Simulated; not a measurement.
CH$_{3}$FOSi

The calculation's input:

```
crystal:
  periodic: [false, false, false]
  atoms:
    - {symbol: C, position_ang: [-1.754512, 1.530885, -1.345503]}
    - {symbol: F, position_ang: [-1.053152, -0.932153, -2.441551]}
    - {symbol: O, position_ang: [-0.649068, -0.820039, 0.281694]}
    - {symbol: Si, position_ang: [-1.091563, -0.179179, -1.027675]}
    - {symbol: H, position_ang: [-1.109260, 2.056191, -2.058130]}
    - {symbol: H, position_ang: [-1.805428, 2.099936, -0.414782]}
    - {symbol: H, position_ang: [-2.754441, 1.468370, -1.788653]}
basis:
  gaussian:
    orbitals: def2-TZVPD
hamiltonian:
  xc: pbe0
output:
  forces: true
  orbitals: {seedname: orbitals}
```

Command:

```sh
dft run input.yaml --threads 1 --pin off --max-ram 2610MiB --events-out events.jsonl --progress --plain --runs-dir runs
```

Geometry: B3LYP/6-31G*.

All numbers below come from an electronic-structure code, isolated molecule in a Gaussian basis; Kohn-Sham density functional theory, functional PBE0.

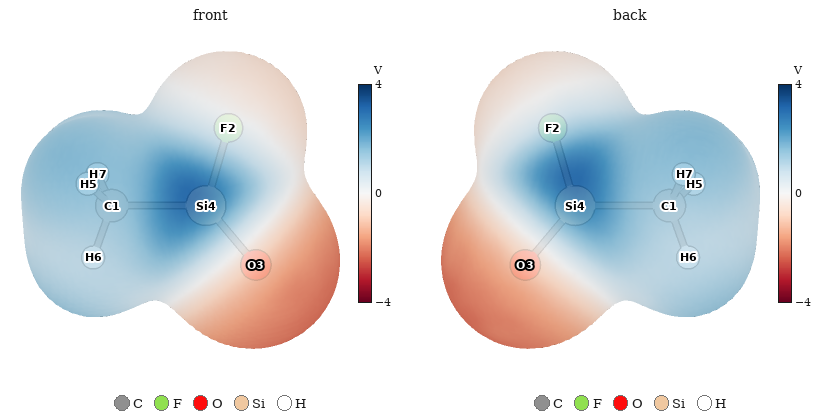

Figure 1. The electrostatic potential painted on the density surface at 0.002 e/bohr³, seen from the front and from behind; red is negative and blue positive.

Q: Describe the electrostatic potential map.

A: The most negative region (about −2.2 V, or −51 kcal/mol for a unit charge) lies over O3, the most positive (about +3.1 V, or +71 kcal/mol for a unit charge) over Si4. O3 is a likely acceptor of a hydrogen bond.

Q: How polar is the molecule by this calculation?

A: Its dipole moment is 4.46 D.

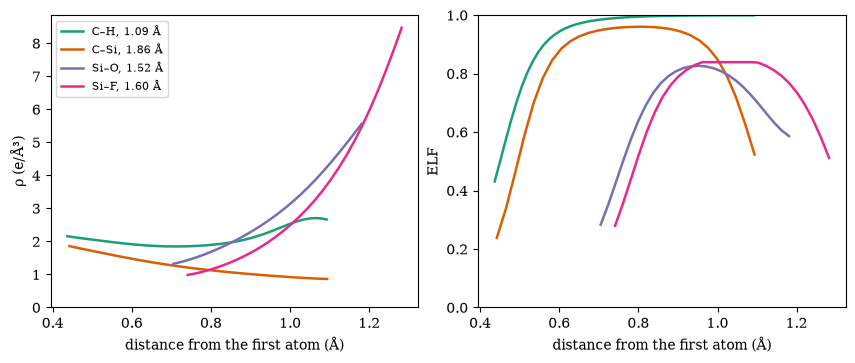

Figure 2. Electron density and electron localisation function along straight lines between neighbouring atoms. The curves leave out the atomic cores.

Q: Compare the contacts.

A: C–H (1.09 Å): ρ at the midpoint is about 2 e/Å³; the ELF climbs to about 1 towards the hydrogen, as it does in any bond to H: an ordinary covalent bond to hydrogen.
C–Si (1.86 Å): the density is about 0.98 e/Å³ at the midpoint; the ELF peaks at about 0.95 between the atoms, as expected for a covalent bond.
Si–O (1.52 Å): ρ at the midpoint is about 1.5 e/Å³; the ELF peaks at about 0.85 between the atoms, as expected for a polar covalent bond.
Si–F (1.60 Å): ρ at the midpoint is about 1.2 e/Å³; the ELF peaks at about 0.85 in the valence shell of F, 0.6 Å from its nucleus, and is about 0.50 at the midpoint.

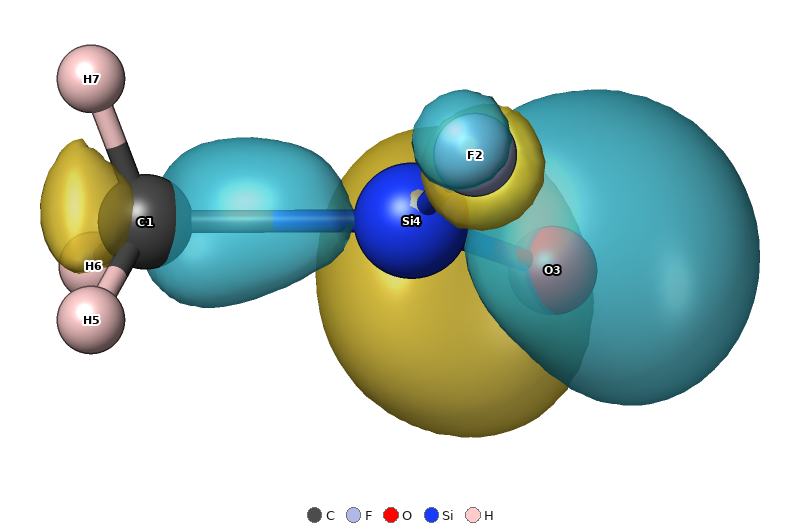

Figure 3. The HOMO at ±0.1 Å⁻³ᐟ² (yellow and cyan are the two phases), seen from one side.

Q: Describe this orbital and give its energy.

A: Its weight (Hirshfeld) is mainly on O3 (about 75 %) and Si4 (about 15 %); largely a lone pair of O3. Its energy is −8.51 eV.

Cost: the run behind this (7 atoms in its input) needed 15 s of wall time on one thread of AMD EPYC (Zen 3). The host was shared with other jobs. The program was a development build.
